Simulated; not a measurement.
# RbZr3: a trial structure relaxed, part 2 of 3

Where does RbZr3 go from the start given, Li3N type (P6/mmm, No. 191)?

DFT PBE, scalar-relativistic, plane waves, PAW.

## 3. Coarse relaxation

input.yaml

```yaml
crystal:
  lattice:
    - [4.6846097585, 0.0, 0.0]
    - [-2.3423048792, 4.0569910577, 0.0]
    - [0.0, 0.0, 4.9441194731]
  atoms:
    - { symbol: Rb, position: [0.0, 0.0, 0.0] }
    - { symbol: Zr, position: [0.0, 0.0, 0.5] }
    - { symbol: Zr, position: [0.3333333333, 0.6666666667, 0.0] }
    - { symbol: Zr, position: [0.6666666667, 0.3333333333, 0.0] }
basis:
  ecutwfc: 420
kpoints:
  mp_grid: { grid: [6, 6, 4] }
hamiltonian:
  xc: pbe
scf:
  occupations: { method: gaussian, width: 0.1 }
  lower_state_search: "off"
output:
  forces: true
  stress: true
  eigenvalues: true
relax:
  adjacent_minimum: "off"
  f_tol: 0.04
  max_steps: 70
  cell: { stress_tol: 0.4 }
```

The run is started by

```sh
$ dft run input.yaml --threads 1 --pin off --max-ram 2560MiB --backend cpu --events-out ev --progress --plain --runs-dir out
```

Standard output:

```text
Warning: RAYON_NUM_THREADS=1 ignored (pool sized by the plan → 1); use --threads N
Engine: dft, aarch64-unknown-linux-gnu
Pseudopotentials: kind: paw
Pseudopotential: Rb, paw, valence charge 9, recommended cutoff 420 eV (normal), Rb.paw
Pseudopotential: Zr, paw, valence charge 12, recommended cutoff 420 eV (normal), Zr.paw
Functional definition: PBE
  parameter kappa = 0.804
  parameter beta = 0.06672455060314922
  exchange = pbe_x(kappa = kappa, mu = beta*pi^2/3)
  correlation = pbe_c(beta = beta)
Crystal: 4 atoms, lattice volume = 93.965 Å³
Basis set: ecut = 420 eV, 1847 PW (Γ), exchange–correlation on 64×64×72 points (8 copies of the dense FFT grid, shifted against one another)
Bands: 27, of which v1, the nominal top of the filled ones, is band 23 counted from 1 (22 counted from 0)
Symmetry: 24 space group operations
Space group: P6/mmm (ITA 191), of the structure as read, at distance tolerance 4.5e-5 Å
k-points: 21 of 144
Non-local potential: Rb, projectors of the file, l = 0: 3, l = 1: 2, l = 2: 2
Non-local potential: Zr, projectors of the file, l = 0: 3, l = 1: 2, l = 2: 2, l = 3: 2
PAW form: soft (Blöchl's): semilocal exchange-correlation on the pseudo side does not see the compensation charge
PAW one-centre angular grid: Rb, 110 points (default); XC on 64 Gauss nodes
PAW one-centre angular grid: Zr, 590 points (default); XC on 64 Gauss nodes
Initial density: superposition of atomic densities (neutral atoms: chi_scale 0, normalization atom), corrected by the library's trained network
Initial wavefunctions: pseudopotential atomic-orbital guess
Functional: x = pbe(κ = 0.804, μ = 0.2195149727645171), c = pbe(β = 0.06672455060314922)
SCF iter   1: F=—  HF=-15808.511413 eV  |F-HF|=—  |Δ(HF+E_count)|=         —  Δρ=1.72e-2  dr2=3.10e-1  ethr=1.77e-3  ⟨swp⟩=5.5  Hψ=2620  notcnv=0
preconditioner: auto → Kerker (q_TF=auto, 2.413 Å⁻¹)  [metal: Δε(μ)=0.027 eV  Ē_g=6.269 eV  σ=0.100 eV  W_gap=0.15  n_scr=20 (ndim 8)  ℏωp=16.7 eV  f_vac=0.000  D(μ)=6.64/eV (n_scr^D=70)]
SCF iter   2: F=—  HF=-15808.453333 eV  |F-HF|=—  |Δ(HF+E_count)|=   5.81e-2  Δρ=9.47e-3  dr2=8.97e-2  ethr=6.89e-4  ⟨swp⟩=1.6  Hψ=768  notcnv=0  defer=1
SCF iter   3: F=—  HF=-15808.430655 eV  |F-HF|=—  |Δ(HF+E_count)|=   2.27e-2  Δρ=1.47e-3  dr2=2.02e-3  ethr=1.99e-4  ⟨swp⟩=2.4  Hψ=862  notcnv=0  defer=2
SCF iter   4: F=—  HF=-15808.430553 eV  |F-HF|=—  |Δ(HF+E_count)|=   1.02e-4  Δρ=3.58e-4  dr2=1.22e-4  ethr=4.50e-6  ⟨swp⟩=2.0  Hψ=757  notcnv=0  defer=2
SCF iter   5: F=—  HF=-15808.430561 eV  |F-HF|=—  |Δ(HF+E_count)|=   8.25e-6  Δρ=8.69e-5  dr2=1.15e-5  ethr=2.70e-7  ⟨swp⟩=2.7  Hψ=955  notcnv=0  defer=2
SCF iter   6: F=—  HF=-15808.430655 eV  |F-HF|=—  |Δ(HF+E_count)|=   9.38e-5  Δρ=3.22e-5  dr2=2.06e-6  ethr=2.55e-8  ⟨swp⟩=2.1  Hψ=838  notcnv=0  defer=5
SCF iter   7: F=—  HF=-15808.430655 eV  |F-HF|=—  |Δ(HF+E_count)|=   7.08e-8  Δρ=9.54e-6  dr2=1.63e-7  ethr=4.57e-9  ⟨swp⟩=2.0  Hψ=640  notcnv=0  defer=5
SCF iter   8: F=-15808.430655 eV  HF=-15808.430655 eV  |F-HF|=2.34e-9  |Δ(HF+E_count)|=   2.05e-8  Δρ=2.57e-6  dr2=8.07e-9  ethr=2.22e-10  ⟨swp⟩=5.9  Hψ=2040  notcnv=0
SCF 1 converged in 8 iterations: F = -15808.430655 eV  dr2 = 8.07e-9
relax step   1: F+E_penalty+E_count = -15808.43065487 eV  Δ(F+E_penalty+E_count) = +0.000e0 eV  max|allowed force component| = 9.252e-18 eV/Å  Δτ_max = 0.0000 Å  P = +16.283 GPa  Ω = 93.965 Å³  (8 SCF iters, dr2 threshold 1.00e-7 eV, accepted)
Crystal: 4 atoms, lattice volume = 105.534 Å³
Basis set: ecut = 420 eV, 2075 PW (Γ), exchange–correlation on 64×64×72 points (8 copies of the dense FFT grid, shifted against one another)
Initial density: handed on by an earlier stage of this run
Initial wavefunctions: those handed on with the density
SCF iter   1: F=—  HF=-15809.574066 eV  |F-HF|=—  |Δ(HF+E_count)|=         —  Δρ=2.50e-2  dr2=2.79e0  ethr=3.10e-3  ⟨swp⟩=6.1  Hψ=2267  notcnv=0
preconditioner: auto → Kerker (q_TF=auto, 2.367 Å⁻¹)  [metal: Δε(μ)=0.008 eV  Ē_g=5.827 eV  σ=0.100 eV  W_gap=0.04  n_scr=20 (ndim 8)  ℏωp=15.8 eV  f_vac=0.000  D(μ)=10.05/eV (n_scr^D=144)]
SCF iter   2: F=—  HF=-15809.369990 eV  |F-HF|=—  |Δ(HF+E_count)|=   2.04e-1  Δρ=9.86e-3  dr2=4.20e-1  ethr=3.10e-3  ⟨swp⟩=1.2  Hψ=747  notcnv=0
SCF iter   3: F=—  HF=-15809.339043 eV  |F-HF|=—  |Δ(HF+E_count)|=   3.09e-2  Δρ=3.41e-3  dr2=1.92e-2  ethr=9.33e-4  ⟨swp⟩=2.1  Hψ=712  notcnv=0  defer=1
SCF iter   4: F=—  HF=-15809.338735 eV  |F-HF|=—  |Δ(HF+E_count)|=   3.08e-4  Δρ=2.34e-3  dr2=1.35e-2  ethr=4.26e-5  ⟨swp⟩=2.0  Hψ=659  notcnv=0  defer=1
SCF iter   5: F=—  HF=-15809.338047 eV  |F-HF|=—  |Δ(HF+E_count)|=   6.88e-4  Δρ=1.31e-3  dr2=4.24e-3  ethr=2.99e-5  ⟨swp⟩=1.0  Hψ=581  notcnv=0  defer=1
SCF iter   6: F=—  HF=-15809.337770 eV  |F-HF|=—  |Δ(HF+E_count)|=   2.77e-4  Δρ=4.32e-4  dr2=3.97e-4  ethr=9.43e-6  ⟨swp⟩=1.0  Hψ=565  notcnv=0  defer=1
SCF iter   7: F=—  HF=-15809.337792 eV  |F-HF|=—  |Δ(HF+E_count)|=   2.16e-5  Δρ=5.44e-5  dr2=4.50e-6  ethr=8.82e-7  ⟨swp⟩=1.3  Hψ=577  notcnv=0  defer=1
SCF iter   8: F=-15809.337792 eV  HF=-15809.337792 eV  |F-HF|=2.86e-8  |Δ(HF+E_count)|=   7.23e-7  Δρ=8.23e-6  dr2=7.52e-8  ethr=8.89e-10  ⟨swp⟩=5.4  Hψ=2725  notcnv=0
SCF 2 converged in 8 iterations: F = -15809.337792 eV  dr2 = 7.52e-8
relax step   2: F+E_penalty+E_count = -15809.33779221 eV  Δ(F+E_penalty+E_count) = -9.071e-1 eV  max|allowed force component| = 2.082e-17 eV/Å  Δτ_max = 0.0000 Å  P = +7.354 GPa  Ω = 105.534 Å³  energy of the carried Pulay correction = -1.516e-3 eV  (8 SCF iters, dr2 threshold 4.00e-7 eV, accepted)
Crystal: 4 atoms, lattice volume = 117.354 Å³
Basis set: ecut = 420 eV, 2315 PW (Γ), exchange–correlation on 64×64×72 points (8 copies of the dense FFT grid, shifted against one another)
SCF iter   1: F=—  HF=-15809.900464 eV  |F-HF|=—  |Δ(HF+E_count)|=         —  Δρ=2.14e-2  dr2=2.39e0  ethr=3.10e-3  ⟨swp⟩=6.1  Hψ=2285  notcnv=0
preconditioner: auto → Kerker (q_TF=auto, 2.325 Å⁻¹)  [metal: Δε(μ)=0.055 eV  Ē_g=5.507 eV  σ=0.100 eV  W_gap=0.29  n_scr=20 (ndim 8)  ℏωp=14.9 eV  f_vac=0.000  D(μ)=10.15/eV (n_scr^D=144)]
SCF iter   2: F=—  HF=-15809.736337 eV  |F-HF|=—  |Δ(HF+E_count)|=   1.64e-1  Δρ=8.92e-3  dr2=3.94e-1  ethr=3.10e-3  ⟨swp⟩=1.0  Hψ=735  notcnv=0
SCF iter   3: F=—  HF=-15809.709088 eV  |F-HF|=—  |Δ(HF+E_count)|=   2.72e-2  Δρ=3.37e-3  dr2=2.52e-2  ethr=8.75e-4  ⟨swp⟩=2.1  Hψ=687  notcnv=0
SCF iter   4: F=—  HF=-15809.707824 eV  |F-HF|=—  |Δ(HF+E_count)|=   1.26e-3  Δρ=8.69e-4  dr2=2.13e-3  ethr=5.59e-5  ⟨swp⟩=1.4  Hψ=590  notcnv=0
SCF iter   5: F=—  HF=-15809.707775 eV  |F-HF|=—  |Δ(HF+E_count)|=   4.85e-5  Δρ=3.93e-4  dr2=4.50e-4  ethr=4.73e-6  ⟨swp⟩=1.2  Hψ=574  notcnv=0
SCF iter   6: F=—  HF=-15809.707753 eV  |F-HF|=—  |Δ(HF+E_count)|=   2.24e-5  Δρ=1.13e-4  dr2=2.46e-5  ethr=1.00e-6  ⟨swp⟩=1.6  Hψ=590  notcnv=0
SCF iter   7: F=—  HF=-15809.707791 eV  |F-HF|=—  |Δ(HF+E_count)|=   3.77e-5  Δρ=1.96e-5  dr2=6.33e-7  ethr=5.47e-8  ⟨swp⟩=2.0  Hψ=656  notcnv=0  defer=1
SCF iter   8: F=-15809.707791 eV  HF=-15809.707791 eV  |F-HF|=8.37e-9  |Δ(HF+E_count)|=   8.00e-8  Δρ=4.39e-6  dr2=3.36e-8  ethr=8.89e-10  ⟨swp⟩=6.3  Hψ=2422  notcnv=0
SCF 3 converged in 8 iterations: F = -15809.707791 eV  dr2 = 3.36e-8
relax step   3: F+E_penalty+E_count = -15809.70779058 eV  Δ(F+E_penalty+E_count) = -3.700e-1 eV  max|allowed force component| = 1.850e-17 eV/Å  Δτ_max = 0.0000 Å  P = +1.876 GPa  Ω = 117.354 Å³  energy of the carried Pulay correction = -2.895e-3 eV  (8 SCF iters, dr2 threshold 4.00e-7 eV, accepted)
Crystal: 4 atoms, lattice volume = 121.948 Å³
Basis set: ecut = 420 eV, 2411 PW (Γ), exchange–correlation on 64×64×72 points (8 copies of the dense FFT grid, shifted against one another)
iter 1 solved again at ethr=5.49e-4 eV; its pass at ethr=3.10e-3 eV (dr2=2.47e-1 eV) is discarded
SCF iter   1: F=—  HF=-15809.758430 eV  |F-HF|=—  |Δ(HF+E_count)|=         —  Δρ=6.85e-3  dr2=2.46e-1  ethr=5.49e-4  ⟨swp⟩=1.0  Hψ=2927  notcnv=0
preconditioner: auto → Kerker (q_TF=auto, 2.311 Å⁻¹)  [metal: Δε(μ)=0.020 eV  Ē_g=5.470 eV  σ=0.100 eV  W_gap=0.11  n_scr=20 (ndim 8)  ℏωp=14.7 eV  f_vac=0.000  D(μ)=8.50/eV (n_scr^D=82)]
SCF iter   2: F=—  HF=-15809.741688 eV  |F-HF|=—  |Δ(HF+E_count)|=   1.67e-2  Δρ=2.11e-3  dr2=2.40e-2  ethr=5.47e-4  ⟨swp⟩=1.0  Hψ=567  notcnv=0
SCF iter   3: F=—  HF=-15809.739925 eV  |F-HF|=—  |Δ(HF+E_count)|=   1.76e-3  Δρ=6.54e-4  dr2=7.68e-4  ethr=5.34e-5  ⟨swp⟩=1.5  Hψ=584  notcnv=0
SCF iter   4: F=—  HF=-15809.739942 eV  |F-HF|=—  |Δ(HF+E_count)|=   1.77e-5  Δρ=6.56e-4  dr2=1.17e-3  ethr=1.71e-6  ⟨swp⟩=2.1  Hψ=982  notcnv=0
SCF iter   5: F=—  HF=-15809.739861 eV  |F-HF|=—  |Δ(HF+E_count)|=   8.16e-5  Δρ=1.03e-4  dr2=2.34e-5  ethr=1.71e-6  ⟨swp⟩=1.6  Hψ=592  notcnv=0
SCF iter   6: F=—  HF=-15809.739891 eV  |F-HF|=—  |Δ(HF+E_count)|=   3.03e-5  Δρ=4.40e-5  dr2=6.33e-6  ethr=5.20e-8  ⟨swp⟩=2.0  Hψ=703  notcnv=0
SCF iter   7: F=-15809.739890 eV  HF=-15809.739891 eV  |F-HF|=2.59e-7  |Δ(HF+E_count)|=   3.88e-7  Δρ=1.09e-5  dr2=3.78e-7  ethr=8.89e-10  ⟨swp⟩=4.5  Hψ=2402  notcnv=0
the search or the solves at the SCF's close seem to have found levels that the self-consistency loop had missed (the run counts 2). By its estimate they hold under 1e-12 electrons; where the run keeps them, the occupations were computed again with them
SCF 4 converged in 7 iterations: F = -15809.739890 eV  dr2 = 3.78e-7
relax step   4: F+E_penalty+E_count = -15809.73989037 eV  Δ(F+E_penalty+E_count) = -3.210e-2 eV  max|allowed force component| = 1.388e-17 eV/Å  Δτ_max = 0.0000 Å  P = +0.313 GPa  Ω = 121.948 Å³  energy of the carried Pulay correction = -3.390e-3 eV  (7 SCF iters, dr2 threshold 4.00e-7 eV, accepted)
Crystal: 4 atoms, lattice volume = 122.918 Å³
iter 1 solved again at ethr=4.65e-6 eV; its pass at ethr=3.10e-3 eV (dr2=2.09e-3 eV) is discarded
SCF iter   1: F=—  HF=-15809.741081 eV  |F-HF|=—  |Δ(HF+E_count)|=         —  Δρ=6.85e-4  dr2=2.08e-3  ethr=4.65e-6  ⟨swp⟩=2.7  Hψ=2794  notcnv=0
preconditioner: auto → Kerker (q_TF=auto, 2.308 Å⁻¹)  [metal: Δε(μ)=0.020 eV  Ē_g=5.414 eV  σ=0.100 eV  W_gap=0.11  n_scr=20 (ndim 8)  ℏωp=14.6 eV  f_vac=0.000  D(μ)=8.55/eV (n_scr^D=82)]
SCF iter   2: F=—  HF=-15809.740925 eV  |F-HF|=—  |Δ(HF+E_count)|=   1.55e-4  Δρ=2.51e-4  dr2=2.45e-4  ethr=4.62e-6  ⟨swp⟩=1.0  Hψ=567  notcnv=0
SCF iter   3: F=—  HF=-15809.740924 eV  |F-HF|=—  |Δ(HF+E_count)|=   7.86e-7  Δρ=7.21e-5  dr2=1.65e-5  ethr=5.44e-7  ⟨swp⟩=1.4  Hψ=589  notcnv=0
SCF iter   4: F=—  HF=-15809.740922 eV  |F-HF|=—  |Δ(HF+E_count)|=   2.94e-6  Δρ=2.39e-5  dr2=1.97e-6  ethr=3.67e-8  ⟨swp⟩=2.0  Hψ=724  notcnv=0
iter 5 did not close the SCF: its close was put off for the readings that it lacked (scf_convergence_deferred on its scf_iter line)
SCF iter   5: F=-15809.740921 eV  HF=-15809.740921 eV  |F-HF|=1.55e-9  |Δ(HF+E_count)|=   3.49e-7  Δρ=7.31e-6  dr2=8.84e-8  ethr=4.38e-9  ⟨swp⟩=2.0  Hψ=682  notcnv=0
SCF iter   6: F=-15809.740921 eV  HF=-15809.740921 eV  |F-HF|=8.29e-10  |Δ(HF+E_count)|=   7.89e-9  Δρ=1.83e-6  dr2=6.12e-9  ethr=1.96e-10  ⟨swp⟩=3.0  Hψ=1960  notcnv=0
SCF 5 converged in 6 iterations: F = -15809.740921 eV  dr2 = 6.12e-9
relax step   5: F+E_penalty+E_count = -15809.74092120 eV  Δ(F+E_penalty+E_count) = -1.031e-3 eV  max|allowed force component| = 2.790e-17 eV/Å  Δτ_max = 0.0000 Å  P = +0.035 GPa  Ω = 122.918 Å³  energy of the carried Pulay correction = -3.492e-3 eV  (6 SCF iters, dr2 threshold 4.00e-7 eV, accepted)
Basis set: ecut = 420 eV, 2411 PW (Γ), exchange–correlation on 72×72×72 points (8 copies of the dense FFT grid, shifted against one another)
Initial wavefunctions: pseudopotential atomic-orbital guess (no wavefunctions were taken with the density)
iter 1 solved again at ethr=2.38e-7 eV; its pass at ethr=3.10e-3 eV (dr2=1.07e-4 eV) is discarded
SCF iter   1: F=—  HF=-15809.746014 eV  |F-HF|=—  |Δ(HF+E_count)|=         —  Δρ=2.70e-4  dr2=1.05e-5  ethr=2.38e-7  ⟨swp⟩=3.9  Hψ=4187  notcnv=0
preconditioner: auto → Kerker (q_TF=auto, 2.308 Å⁻¹)  [metal: Δε(μ)=0.021 eV  Ē_g=5.411 eV  σ=0.100 eV  W_gap=0.12  n_scr=20 (ndim 8)  ℏωp=14.6 eV  f_vac=0.000  D(μ)=8.56/eV (n_scr^D=82)]
SCF iter   2: F=—  HF=-15809.746094 eV  |F-HF|=—  |Δ(HF+E_count)|=   8.05e-5  Δρ=1.44e-4  dr2=3.40e-6  ethr=2.34e-8  ⟨swp⟩=2.2  Hψ=807  notcnv=0
SCF iter   3: F=—  HF=-15809.746114 eV  |F-HF|=—  |Δ(HF+E_count)|=   1.98e-5  Δρ=9.77e-6  dr2=2.47e-7  ethr=7.55e-9  ⟨swp⟩=3.0  Hψ=1061  notcnv=0
SCF iter   4: F=—  HF=-15809.746114 eV  |F-HF|=—  |Δ(HF+E_count)|=   1.05e-8  Δρ=3.71e-6  dr2=2.22e-8  ethr=5.49e-10  ⟨swp⟩=1.1  Hψ=569  notcnv=0
iter 5 did not close the SCF: its close was put off for the readings that it lacked (scf_convergence_deferred on its scf_iter line)
SCF iter   5: F=-15809.746114 eV  HF=-15809.746114 eV  |F-HF|=1.42e-9  |Δ(HF+E_count)|=   1.68e-9  Δρ=9.25e-7  dr2=1.96e-9  ethr=4.92e-11  ⟨swp⟩=2.1  Hψ=685  notcnv=0
SCF iter   6: F=-15809.746114 eV  HF=-15809.746114 eV  |F-HF|=9.09e-12  |Δ(HF+E_count)|=  4.37e-11  Δρ=1.22e-7  dr2=2.29e-11  ethr=4.36e-12  ⟨swp⟩=3.0  Hψ=1817  notcnv=0
SCF 6 converged in 6 iterations: F = -15809.746114 eV  dr2 = 2.29e-11
relax step   6: F+E_penalty+E_count = -15809.74611410 eV  Δ(F+E_penalty+E_count) = -5.193e-3 eV  max|allowed force component| = 1.894e-17 eV/Å  Δτ_max = 0.0000 Å  P = +0.068 GPa  Ω = 122.918 Å³  stress off target by 1.35e-1 GPa  SCF on the basis re-selected at this cell (its energy is not comparable with the rows above)  (6 SCF iters)
basis re-selected at this cell: Δ(F+E_penalty+E_count) = -5.193e-3 eV, ΔP = +0.032 GPa vs the last step (what re-selecting the basis moved, of the pressure what is left beyond the Pulay correction that the steps carried, after the strain that the cell walked since its last selection, with what the two solves' SCF thresholds leave and, on support functions, any second-order correction that the steps lacked; it is no measure of the basis error at this ecutwfc). The dense FFT grid was sized anew with the basis: this SCF ran on 36×36×36 points, the steps before it on 32×32×36, so part of this shift can come from that change (see relax.cell in the input reference). This SCF's stress stands 1.35e-1 GPa from its target on what of the cell is left free (relax.cell.stress_tol is 4.00e-1 GPa) and its largest allowed force component is 1.89e-17 eV/Å (relax.f_tol is 4.00e-2 eV/Å): within both
SCF converged after 6 iterations
Free energy (F): -15809.746114 eV
Harris-Foulkes:  -15809.746114 eV  (|F-HF|=9.09e-12)
Internal energy: -15809.703321 eV  (E = F + TS)
E sigma→0 (E₀):  -15809.724718 eV
Entropy (-TS):   -0.042793 eV (-10.698 meV/atom)
Fermi energy:    9.449810 eV
--- Per-component energies (eV) ---
  E_band       = -510.061952
  E_kinetic    = 1190.540474
  E_local      = -3240.790014  (includes V_loc(G=0)·N_el)
  E_nonlocal   = 418.601141
  E_hartree    = 1052.862072
  E_xc         = -611.649084
  E_vxc        = -704.994058  (∫ρ·V_xc dr)
  E_paw        = -11481.330086  (= ΣΔE_a)
  E_vpaw       = -279.143758  (= ΣTr[D̂ρ^β])
  E_aug_tail   = 0.000075  (compensation charges beyond the density's cutoff)
  E_ewald      = -3137.937900
  E_smearing   = -0.042793  (= −TS)
  E_closure    = 0.000000  (closes the sum)
  Σ components = -15809.746114   (vs F -15809.746114, Δ=0.00e0)
--- Forces (eV/Å), atoms counted from 1 ---
  atom   1  Rb    -0.00000000     0.00000000     0.00000000
  atom   2  Zr     0.00000000     0.00000000     0.00000000
  atom   3  Zr     0.00000000    -0.00000000     0.00000000
  atom   4  Zr     0.00000000     0.00000000    -0.00000000
  max |Σ_I F_I| component: 1.16e-17 eV/Å
--- Stress (GPa, compression-positive) ---
        0.033989       0.000000      -0.000000
       -0.000000       0.033989      -0.000000
       -0.000000      -0.000000       0.135090
  P = ⅓ Tr σ = 0.0677 GPa (0.677 kbar)
--- Band table (eV; the first three rows and the last of 21) ---
  k-point 0: bands = ["-40.5060", "-39.5875", "-39.4485", "-18.7657", "-18.7523", "-18.4812", "-18.4812", "-17.8269", "-17.8269", "-17.7232", "-17.5809", "-17.2808", "-17.2808", "-3.0858", "-3.0858", "-2.9718", "5.6346", "8.3647", "8.3782", "8.3782", "9.2795", "9.2795", "9.3768", "9.5796", "9.5796", "10.5226", "10.5226"]
  k-point 1: bands = ["-40.5057", "-39.5875", "-39.4485", "-19.4046", "-18.4802", "-18.4802", "-18.0192", "-17.8268", "-17.8268", "-17.7239", "-17.5816", "-17.2813", "-17.2813", "-3.4238", "-3.1140", "-3.1140", "6.0236", "8.1480", "8.8052", "8.8052", "8.8897", "8.8897", "9.9547", "9.9547", "10.1452", "10.8593", "10.8593"]
  k-point 2: bands = ["-40.5054", "-39.5876", "-39.4485", "-19.6508", "-18.4791", "-18.4791", "-17.8267", "-17.8267", "-17.7283", "-17.6716", "-17.5822", "-17.2818", "-17.2818", "-3.8420", "-3.1418", "-3.1418", "6.7407", "7.4382", "8.5737", "8.5737", "9.9812", "9.9812", "10.0478", "10.0478", "10.0933", "10.2906", "10.2906"]
  k-point 20: bands = ["-40.5053", "-39.5183", "-39.5183", "-19.7099", "-18.4816", "-18.4816", "-18.0543", "-17.6540", "-17.6540", "-17.5597", "-17.5597", "-17.4357", "-17.1862", "-3.8551", "-3.1349", "-3.1349", "8.1019", "8.1019", "8.1415", "8.2954", "8.3841", "8.3841", "9.6017", "9.6017", "10.0782", "10.0782", "11.5839"]
--- Relaxed structure (5 steps of the walk, 5 accepted, 1 SCFs on fresh bases) ---
  F+E_penalty+E_count = -15809.74611410 eV   max|allowed force component| = 1.894e-17 eV/Å   (the final SCF, on the basis selected at the relaxed cell)
  cell:  # Å, volume = 122.9183 Å³
    - [5.229508264569366, -3.2225263157867e-11, -1.2171805315907848e-32]
    - [-2.614754132256775, 4.528887006433856, 3.336052410885938e-33]
    - [-3.90967573943965e-33, -3.351150633805414e-33, 5.189960898653307]
  atoms:
    - { symbol: Rb, position: [-8.838910335203338e-35, -8.085054637554519e-35, -1.008592894225029e-34] }
    - { symbol: Zr, position: [2.6265166578092066e-34, -5.711460615288849e-35, 0.5] }
    - { symbol: Zr, position: [0.33333333333333326, 0.6666666666666666, 2.260901597187861e-34] }
    - { symbol: Zr, position: [0.6666666666666667, 0.33333333333333326, -1.3098773695429414e-34] }
```

Run time: 22 s. Hardware: 1 thread of Arm Neoverse V1, shared host; peak memory 0.38 GiB.

Step by step:

| step | E - E(step 1) (eV/cell) | largest force component (eV/Å) | pressure (GPa) | volume (Å³) |
| --- | --- | --- | --- | --- |
| 1 | 0.0000 | 0.0000 | 16.28 | 93.97 |
| 2 | -0.9071 | 0.0000 | 7.35 | 105.53 |
| 3 | -1.2771 | 0.0000 | 1.88 | 117.35 |
| 4 | -1.3092 | 0.0000 | 0.31 | 121.95 |
| 5 | -1.3103 | 0.0000 | 0.04 | 122.92 |
| 6 | -1.3155 | 0.0000 | 0.07 | 122.92 |

Step 1 is the start. Step 6 repeats the geometry before it on a plane-wave basis chosen anew for that cell, so its energy need not be comparable with the rows above.

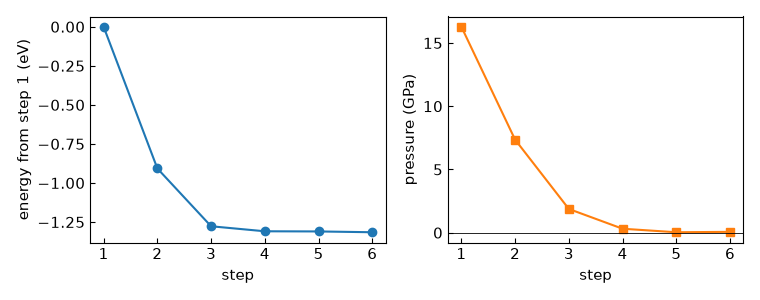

Energy and pressure along the relaxation.

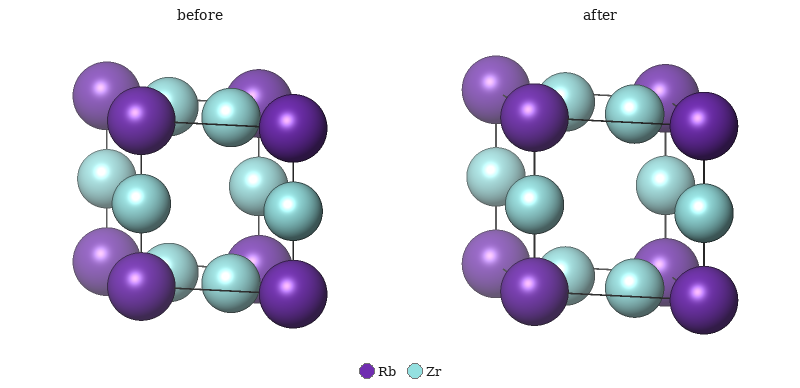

The structure before (left) and after (right) the relaxation, drawn at the same scale.

|  | before | after | change |
| --- | --- | --- | --- |
| a (Å) | 4.685 | 5.230 | +11.6 % |
| b (Å) | 4.685 | 5.230 | +11.6 % |
| c (Å) | 4.944 | 5.190 | +5.0 % |
| volume (Å³/atom) | 23.49 | 30.73 | +30.8 % |
| shortest distance (Å) | 2.472 | 2.595 | +5.0 % |
| space group (0.01 Å) | P6/mmm | P6/mmm | same |

Forces and stress were held to the start's 24 operations: a distortion of lower symmetry was not tested.

[end of part 2 of 3]
